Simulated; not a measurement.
**Molecular dynamics, with input and output: C3H9AlBF (part 1 of 4)**

- system: C3H9AlBF
- method: RKS CAM-B3LYP/STO-3G

It belongs to a series of runs on one base structure; here: dynamics from the start.

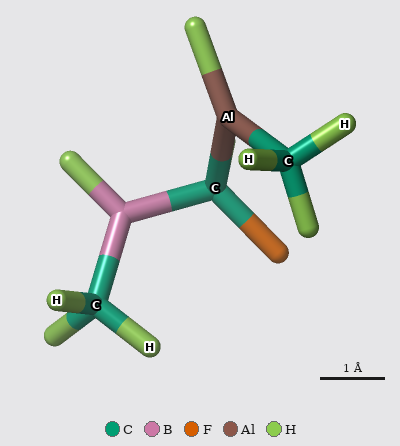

**Figure 1.** The input geometry (stick view, seen at a tilt). Sticks mark near contacts. Bond lengths as drawn: Al–C 1.90 to 1.97 Å, Al–H 1.49 Å, B–C 1.52 to 1.58 Å, B–H 1.17 Å, C–F 1.41 Å and C–H 1.09 to 1.11 Å.

Input:
```yaml
crystal:
  periodic: [false, false, false]
  atoms:
    - { symbol: C, position_ang: [-1.405765, -1.741656, -0.301268] }
    - { symbol: B, position_ang: [-0.132949, -1.430557, 0.572913] }
    - { symbol: C, position_ang: [0.03571, -0.135183, 1.351516] }
    - { symbol: F, position_ang: [-1.100408, 0.671904, 1.596534] }
    - { symbol: Al, position_ang: [1.30834, 0.754771, 0.131988] }
    - { symbol: C, position_ang: [0.66469, 2.12668, -1.015138] }
    - { symbol: H, position_ang: [-2.153216, -0.941543, -0.277185] }
    - { symbol: H, position_ang: [-1.883422, -2.657243, 0.074557] }
    - { symbol: H, position_ang: [-1.145912, -1.945117, -1.348488] }
    - { symbol: H, position_ang: [0.778404, -2.16814, 0.539635] }
    - { symbol: H, position_ang: [0.649613, -0.23479, 2.273327] }
    - { symbol: H, position_ang: [2.75018, 0.383185, 0.225915] }
    - { symbol: H, position_ang: [1.141308, 3.087685, -0.794137] }
    - { symbol: H, position_ang: [-0.415935, 2.27458, -0.936299] }
    - { symbol: H, position_ang: [0.887561, 1.904723, -2.064369] }
basis:
  gaussian: { orbitals: STO-3G }
hamiltonian:
  xc: cam_b3lyp
md:
  timestep: 0.25
  n_steps: 500
  ensemble: nve
  temperature: 700.0
  initial_velocities: maxwell_boltzmann
  seed: 801316
scf:
  lower_state_search: "off"
```

Run on 1 thread of Arm Neoverse V1, 24 GiB of memory available, shared host.

Launched with:
```bash
dft run input.yaml --threads 1 --pin off --max-ram 2048MiB --backend cpu --events-out ev --progress --plain --runs-dir out
```

Output:
```
Engine: dft, aarch64-unknown-linux-gnu
Functional definition: CAM-B3LYP
  parameter alpha = 0.19
  parameter beta = 0.46
  parameter omega = 0.33/bohr
  parameter ac = 0.81
  exchange = (1 - alpha - beta)*b88_x + beta*b88_x_sr(omega) + alpha*exact_x + beta*exact_x_lr(omega)
  correlation = (1 - ac)*vwn5_c + ac*lyp_c
these checks for a lower state are left out or cut short: stability, starts, cluster_reference, orbital_swaps, neighbouring_geometries, increment
627 factors; integrals over basis functions are off by at most 3.2e-5 eV
272 factors; integrals over basis functions are off by at most 6.7e-7 eV
mean field evaluation 1: about -13076.8871 eV, gradient 2.1e1 eV
mean field evaluation 2: about -13078.0576 eV, gradient 1.2e1 eV
mean field evaluation 4: about -13078.4908 eV, gradient 6.1e-1 eV
mean field evaluation 8: about -13078.3886 eV, gradient 1.3e-2 eV
mean field evaluation 16: about -13078.3886 eV, gradient 4.0e-6 eV
mean field -13078.38861848 eV, -480.6219168790 hartree, gradient 4.0e-6 eV, S^2 0.000000; 0 other end points of the search recorded, 0 dependent functions left out
the calculation of the forces begins
reference -13078.38872842 eV, -480.6219209193 hartree; 27, 27 occupied and 16, 16 virtual orbitals, 627 factors
md step     0: t =     0.00 fs  T =   700.0 K  F+E_penalty+E_count = -13078.38861848 eV  E_kin = 1.176266 eV  conserved = -13077.21235249 eV  (14 SCF iters)
these checks for a lower state are left out or cut short: stability, starts, cluster_reference, orbital_swaps, neighbouring_geometries, increment
627 factors; integrals over basis functions are off by at most 3.3e-5 eV
272 factors; integrals over basis functions are off by at most 6.7e-7 eV
mean field -13078.38265674 eV, -480.6216977889 hartree, gradient 3.2e-6 eV, S^2 0.000000; 0 other end points of the search recorded, 0 dependent functions left out
the calculation of the forces begins
reference -13078.38276669 eV, -480.6217018297 hartree; 27, 27 occupied and 16, 16 virtual orbitals, 627 factors
md step     1: t =     0.25 fs  T =   696.5 K  F+E_penalty+E_count = -13078.38265674 eV  E_kin = 1.170312 eV  conserved = -13077.21234509 eV  (14 SCF iters)
[... from here on the SCF iterations and repeated set-up lines of each step are left out, up to the last step ...]
md step     2: t =     0.50 fs  T =   686.0 K  F+E_penalty+E_count = -13078.36508073 eV  E_kin = 1.152784 eV  conserved = -13077.21229706 eV  (14 SCF iters)
md step     3: t =     0.75 fs  T =   669.2 K  F+E_penalty+E_count = -13078.33670592 eV  E_kin = 1.124494 eV  conserved = -13077.21221205 eV  (14 SCF iters)
md step     4: t =     1.00 fs  T =   646.8 K  F+E_penalty+E_count = -13078.29893209 eV  E_kin = 1.086835 eV  conserved = -13077.21209708 eV  (14 SCF iters)
md step     5: t =     1.25 fs  T =   619.9 K  F+E_penalty+E_count = -13078.25362886 eV  E_kin = 1.041667 eV  conserved = -13077.21196228 eV  (14 SCF iters)
md step     6: t =     1.50 fs  T =   589.8 K  F+E_penalty+E_count = -13078.20297551 eV  E_kin = 0.991156 eV  conserved = -13077.21181949 eV  (14 SCF iters)
md step     7: t =     1.75 fs  T =   558.0 K  F+E_penalty+E_count = -13078.14927319 eV  E_kin = 0.937592 eV  conserved = -13077.21168108 eV  (14 SCF iters)
md step     8: t =     2.00 fs  T =   525.6 K  F+E_penalty+E_count = -13078.09474977 eV  E_kin = 0.883191 eV  conserved = -13077.21155831 eV  (14 SCF iters)
md step     9: t =     2.25 fs  T =   493.9 K  F+E_penalty+E_count = -13078.04138132 eV  E_kin = 0.829921 eV  conserved = -13077.21146009 eV  (13 SCF iters)
md step    10: t =     2.50 fs  T =   463.8 K  F+E_penalty+E_count = -13077.99075096 eV  E_kin = 0.779359 eV  conserved = -13077.21139207 eV  (13 SCF iters)
md step    11: t =     2.75 fs  T =   436.0 K  F+E_penalty+E_count = -13077.94396104 eV  E_kin = 0.732605 eV  conserved = -13077.21135595 eV  (14 SCF iters)
md step    12: t =     3.00 fs  T =   410.8 K  F+E_penalty+E_count = -13077.90160623 eV  E_kin = 0.690257 eV  conserved = -13077.21134933 eV  (14 SCF iters)
md step    13: t =     3.25 fs  T =   388.3 K  F+E_penalty+E_count = -13077.86380715 eV  E_kin = 0.652440 eV  conserved = -13077.21136720 eV  (14 SCF iters)
md step    14: t =     3.50 fs  T =   368.3 K  F+E_penalty+E_count = -13077.83029130 eV  E_kin = 0.618889 eV  conserved = -13077.21140190 eV  (14 SCF iters)
md step    15: t =     3.75 fs  T =   350.6 K  F+E_penalty+E_count = -13077.80050936 eV  E_kin = 0.589064 eV  conserved = -13077.21144547 eV  (14 SCF iters)
md step    16: t =     4.00 fs  T =   334.6 K  F+E_penalty+E_count = -13077.77376461 eV  E_kin = 0.562275 eV  conserved = -13077.21148993 eV  (14 SCF iters)
md step    17: t =     4.25 fs  T =   320.1 K  F+E_penalty+E_count = -13077.74934096 eV  E_kin = 0.537813 eV  conserved = -13077.21152804 eV  (14 SCF iters)
md step    18: t =     4.50 fs  T =   306.5 K  F+E_penalty+E_count = -13077.72661663 eV  E_kin = 0.515062 eV  conserved = -13077.21155486 eV  (14 SCF iters)
md step    19: t =     4.75 fs  T =   293.7 K  F+E_penalty+E_count = -13077.70515106 eV  E_kin = 0.493585 eV  conserved = -13077.21156636 eV  (13 SCF iters)
md step    20: t =     5.00 fs  T =   281.6 K  F+E_penalty+E_count = -13077.68474635 eV  E_kin = 0.473185 eV  conserved = -13077.21156138 eV  (13 SCF iters)
md step    21: t =     5.25 fs  T =   270.1 K  F+E_penalty+E_count = -13077.66547493 eV  E_kin = 0.453935 eV  conserved = -13077.21153971 eV  (13 SCF iters)
md step    22: t =     5.50 fs  T =   259.6 K  F+E_penalty+E_count = -13077.64768054 eV  E_kin = 0.436178 eV  conserved = -13077.21150297 eV  (13 SCF iters)
md step    23: t =     5.75 fs  T =   250.2 K  F+E_penalty+E_count = -13077.63194999 eV  E_kin = 0.420495 eV  conserved = -13077.21145457 eV  (13 SCF iters)
md step    24: t =     6.00 fs  T =   242.6 K  F+E_penalty+E_count = -13077.61905812 eV  E_kin = 0.407659 eV  conserved = -13077.21139934 eV  (13 SCF iters)
md step    25: t =     6.25 fs  T =   237.2 K  F+E_penalty+E_count = -13077.60988936 eV  E_kin = 0.398546 eV  conserved = -13077.21134321 eV  (13 SCF iters)
md step    26: t =     6.50 fs  T =   234.5 K  F+E_penalty+E_count = -13077.60533973 eV  E_kin = 0.394047 eV  conserved = -13077.21129299 eV  (13 SCF iters)
md step    27: t =     6.75 fs  T =   235.0 K  F+E_penalty+E_count = -13077.60620631 eV  E_kin = 0.394950 eV  conserved = -13077.21125622 eV  (13 SCF iters)
md step    28: t =     7.00 fs  T =   239.1 K  F+E_penalty+E_count = -13077.61307169 eV  E_kin = 0.401832 eV  conserved = -13077.21123926 eV  (13 SCF iters)
md step    29: t =     7.25 fs  T =   246.9 K  F+E_penalty+E_count = -13077.62619954 eV  E_kin = 0.414952 eV  conserved = -13077.21124736 eV  (13 SCF iters)
md step    30: t =     7.50 fs  T =   258.4 K  F+E_penalty+E_count = -13077.64545133 eV  E_kin = 0.434168 eV  conserved = -13077.21128356 eV  (13 SCF iters)
md step    31: t =     7.75 fs  T =   273.1 K  F+E_penalty+E_count = -13077.67023866 eV  E_kin = 0.458891 eV  conserved = -13077.21134808 eV  (13 SCF iters)
md step    32: t =     8.00 fs  T =   290.5 K  F+E_penalty+E_count = -13077.69952045 eV  E_kin = 0.488082 eV  conserved = -13077.21143798 eV  (13 SCF iters)
md step    33: t =     8.25 fs  T =   309.6 K  F+E_penalty+E_count = -13077.73184982 eV  E_kin = 0.520302 eV  conserved = -13077.21154754 eV  (13 SCF iters)
md step    34: t =     8.50 fs  T =   329.6 K  F+E_penalty+E_count = -13077.76546733 eV  E_kin = 0.553799 eV  conserved = -13077.21166833 eV  (13 SCF iters)
md step    35: t =     8.75 fs  T =   349.1 K  F+E_penalty+E_count = -13077.79843393 eV  E_kin = 0.586644 eV  conserved = -13077.21179043 eV  (13 SCF iters)
md step    36: t =     9.00 fs  T =   367.1 K  F+E_penalty+E_count = -13077.82878855 eV  E_kin = 0.616885 eV  conserved = -13077.21190349 eV  (13 SCF iters)
md step    37: t =     9.25 fs  T =   382.5 K  F+E_penalty+E_count = -13077.85471383 eV  E_kin = 0.642716 eV  conserved = -13077.21199750 eV  (13 SCF iters)
md step    38: t =     9.50 fs  T =   394.3 K  F+E_penalty+E_count = -13077.87469349 eV  E_kin = 0.662629 eV  conserved = -13077.21206425 eV  (14 SCF iters)
md step    39: t =     9.75 fs  T =   402.0 K  F+E_penalty+E_count = -13077.88764337 eV  E_kin = 0.675545 eV  conserved = -13077.21209798 eV  (14 SCF iters)
md step    40: t =    10.00 fs  T =   405.2 K  F+E_penalty+E_count = -13077.89300358 eV  E_kin = 0.680908 eV  conserved = -13077.21209598 eV  (14 SCF iters)
md step    41: t =    10.25 fs  T =   403.9 K  F+E_penalty+E_count = -13077.89078154 eV  E_kin = 0.678722 eV  conserved = -13077.21205917 eV  (14 SCF iters)
md step    42: t =    10.50 fs  T =   398.5 K  F+E_penalty+E_count = -13077.88153994 eV  E_kin = 0.669549 eV  conserved = -13077.21199141 eV  (14 SCF iters)
md step    43: t =    10.75 fs  T =   389.5 K  F+E_penalty+E_count = -13077.86633207 eV  E_kin = 0.654432 eV  conserved = -13077.21190008 eV  (14 SCF iters)
md step    44: t =    11.00 fs  T =   377.8 K  F+E_penalty+E_count = -13077.84658743 eV  E_kin = 0.634793 eV  conserved = -13077.21179470 eV  (14 SCF iters)
md step    45: t =    11.25 fs  T =   364.4 K  F+E_penalty+E_count = -13077.82396193 eV  E_kin = 0.612276 eV  conserved = -13077.21168603 eV  (14 SCF iters)
md step    46: t =    11.50 fs  T =   350.3 K  F+E_penalty+E_count = -13077.80016866 eV  E_kin = 0.588584 eV  conserved = -13077.21158478 eV  (14 SCF iters)
md step    47: t =    11.75 fs  T =   336.4 K  F+E_penalty+E_count = -13077.77680942 eV  E_kin = 0.565309 eV  conserved = -13077.21150016 eV  (14 SCF iters)
md step    48: t =    12.00 fs  T =   323.6 K  F+E_penalty+E_count = -13077.75522882 eV  E_kin = 0.543789 eV  conserved = -13077.21143933 eV  (14 SCF iters)
md step    49: t =    12.25 fs  T =   312.4 K  F+E_penalty+E_count = -13077.73640575 eV  E_kin = 0.525001 eV  conserved = -13077.21140489 eV  (14 SCF iters)
md step    50: t =    12.50 fs  T =   303.2 K  F+E_penalty+E_count = -13077.72090067 eV  E_kin = 0.509504 eV  conserved = -13077.21139710 eV  (14 SCF iters)
md step    51: t =    12.75 fs  T =   296.0 K  F+E_penalty+E_count = -13077.70885442 eV  E_kin = 0.497442 eV  conserved = -13077.21141250 eV  (14 SCF iters)
md step    52: t =    13.00 fs  T =   290.8 K  F+E_penalty+E_count = -13077.70004077 eV  E_kin = 0.488595 eV  conserved = -13077.21144530 eV  (14 SCF iters)
md step    53: t =    13.25 fs  T =   287.1 K  F+E_penalty+E_count = -13077.69395748 eV  E_kin = 0.482470 eV  conserved = -13077.21148793 eV  (14 SCF iters)
md step    54: t =    13.50 fs  T =   284.7 K  F+E_penalty+E_count = -13077.68994276 eV  E_kin = 0.478410 eV  conserved = -13077.21153270 eV  (14 SCF iters)
md step    55: t =    13.75 fs  T =   283.1 K  F+E_penalty+E_count = -13077.68729795 eV  E_kin = 0.475726 eV  conserved = -13077.21157233 eV  (14 SCF iters)
md step    56: t =    14.00 fs  T =   282.0 K  F+E_penalty+E_count = -13077.68540278 eV  E_kin = 0.473802 eV  conserved = -13077.21160082 eV  (14 SCF iters)
md step    57: t =    14.25 fs  T =   281.0 K  F+E_penalty+E_count = -13077.68381100 eV  E_kin = 0.472197 eV  conserved = -13077.21161407 eV  (14 SCF iters)
md step    58: t =    14.50 fs  T =   280.1 K  F+E_penalty+E_count = -13077.68231828 eV  E_kin = 0.470708 eV  conserved = -13077.21160979 eV  (14 SCF iters)
md step    59: t =    14.75 fs  T =   279.3 K  F+E_penalty+E_count = -13077.68099931 eV  E_kin = 0.469412 eV  conserved = -13077.21158773 eV  (14 SCF iters)
md step    60: t =    15.00 fs  T =   278.9 K  F+E_penalty+E_count = -13077.68021237 eV  E_kin = 0.468663 eV  conserved = -13077.21154956 eV  (14 SCF iters)
md step    61: t =    15.25 fs  T =   279.1 K  F+E_penalty+E_count = -13077.68057250 eV  E_kin = 0.469074 eV  conserved = -13077.21149880 eV  (14 SCF iters)
md step    62: t =    15.50 fs  T =   280.6 K  F+E_penalty+E_count = -13077.68289536 eV  E_kin = 0.471455 eV  conserved = -13077.21144053 eV  (14 SCF iters)
md step    63: t =    15.75 fs  T =   283.7 K  F+E_penalty+E_count = -13077.68811514 eV  E_kin = 0.476734 eV  conserved = -13077.21138109 eV  (14 SCF iters)
md step    64: t =    16.00 fs  T =   289.1 K  F+E_penalty+E_count = -13077.69718219 eV  E_kin = 0.485854 eV  conserved = -13077.21132777 eV  (14 SCF iters)
md step    65: t =    16.25 fs  T =   297.3 K  F+E_penalty+E_count = -13077.71094686 eV  E_kin = 0.499659 eV  conserved = -13077.21128790 eV  (14 SCF iters)
md step    66: t =    16.50 fs  T =   308.7 K  F+E_penalty+E_count = -13077.73004137 eV  E_kin = 0.518773 eV  conserved = -13077.21126858 eV  (14 SCF iters)
md step    67: t =    16.75 fs  T =   323.4 K  F+E_penalty+E_count = -13077.75476923 eV  E_kin = 0.543495 eV  conserved = -13077.21127472 eV  (14 SCF iters)
md step    68: t =    17.00 fs  T =   341.4 K  F+E_penalty+E_count = -13077.78502186 eV  E_kin = 0.573711 eV  conserved = -13077.21131094 eV  (14 SCF iters)
md step    69: t =    17.25 fs  T =   362.3 K  F+E_penalty+E_count = -13077.82022365 eV  E_kin = 0.608847 eV  conserved = -13077.21137628 eV  (14 SCF iters)
md step    70: t =    17.50 fs  T =   385.5 K  F+E_penalty+E_count = -13077.85933225 eV  E_kin = 0.647864 eV  conserved = -13077.21146837 eV  (14 SCF iters)
md step    71: t =    17.75 fs  T =   410.2 K  F+E_penalty+E_count = -13077.90088255 eV  E_kin = 0.689301 eV  conserved = -13077.21158123 eV  (14 SCF iters)
md step    72: t =    18.00 fs  T =   435.2 K  F+E_penalty+E_count = -13077.94308224 eV  E_kin = 0.731376 eV  conserved = -13077.21170615 eV  (14 SCF iters)
md step    73: t =    18.25 fs  T =   459.5 K  F+E_penalty+E_count = -13077.98394770 eV  E_kin = 0.772115 eV  conserved = -13077.21183304 eV  (14 SCF iters)
md step    74: t =    18.50 fs  T =   481.7 K  F+E_penalty+E_count = -13078.02146550 eV  E_kin = 0.809514 eV  conserved = -13077.21195108 eV  (14 SCF iters)
md step    75: t =    18.75 fs  T =   500.9 K  F+E_penalty+E_count = -13078.05376345 eV  E_kin = 0.841713 eV  conserved = -13077.21205030 eV  (14 SCF iters)
md step    76: t =    19.00 fs  T =   516.0 K  F+E_penalty+E_count = -13078.07927104 eV  E_kin = 0.867149 eV  conserved = -13077.21212178 eV  (14 SCF iters)
md step    77: t =    19.25 fs  T =   526.5 K  F+E_penalty+E_count = -13078.09685543 eV  E_kin = 0.884695 eV  conserved = -13077.21216004 eV  (14 SCF iters)
md step    78: t =    19.50 fs  T =   531.9 K  F+E_penalty+E_count = -13078.10591369 eV  E_kin = 0.893752 eV  conserved = -13077.21216174 eV  (14 SCF iters)
md step    79: t =    19.75 fs  T =   532.2 K  F+E_penalty+E_count = -13078.10641923 eV  E_kin = 0.894291 eV  conserved = -13077.21212775 eV  (14 SCF iters)
md step    80: t =    20.00 fs  T =   527.8 K  F+E_penalty+E_count = -13078.09891158 eV  E_kin = 0.886850 eV  conserved = -13077.21206196 eV  (14 SCF iters)
md step    81: t =    20.25 fs  T =   519.2 K  F+E_penalty+E_count = -13078.08443531 eV  E_kin = 0.872464 eV  conserved = -13077.21197107 eV  (14 SCF iters)
md step    82: t =    20.50 fs  T =   507.4 K  F+E_penalty+E_count = -13078.06443347 eV  E_kin = 0.852569 eV  conserved = -13077.21186463 eV  (14 SCF iters)
md step    83: t =    20.75 fs  T =   493.3 K  F+E_penalty+E_count = -13078.04060348 eV  E_kin = 0.828851 eV  conserved = -13077.21175214 eV  (14 SCF iters)
md step    84: t =    21.00 fs  T =   477.9 K  F+E_penalty+E_count = -13078.01473722 eV  E_kin = 0.803093 eV  conserved = -13077.21164433 eV  (13 SCF iters)
md step    85: t =    21.25 fs  T =   462.4 K  F+E_penalty+E_count = -13077.98855451 eV  E_kin = 0.777004 eV  conserved = -13077.21155076 eV  (13 SCF iters)
md step    86: t =    21.50 fs  T =   447.6 K  F+E_penalty+E_count = -13077.96355304 eV  E_kin = 0.752074 eV  conserved = -13077.21147894 eV  (13 SCF iters)
md step    87: t =    21.75 fs  T =   434.1 K  F+E_penalty+E_count = -13077.94088965 eV  E_kin = 0.729456 eV  conserved = -13077.21143356 eV  (13 SCF iters)
md step    88: t =    22.00 fs  T =   422.5 K  F+E_penalty+E_count = -13077.92130548 eV  E_kin = 0.709889 eV  conserved = -13077.21141607 eV  (13 SCF iters)
md step    89: t =    22.25 fs  T =   412.8 K  F+E_penalty+E_count = -13077.90510192 eV  E_kin = 0.693677 eV  conserved = -13077.21142469 eV  (13 SCF iters)
```

Timing: the CAM-B3LYP/STO-3G dynamics run behind this (15 atoms in its input) took 24 min of wall time on one thread of Arm Neoverse V1. The machine was shared, and the program was a development build.
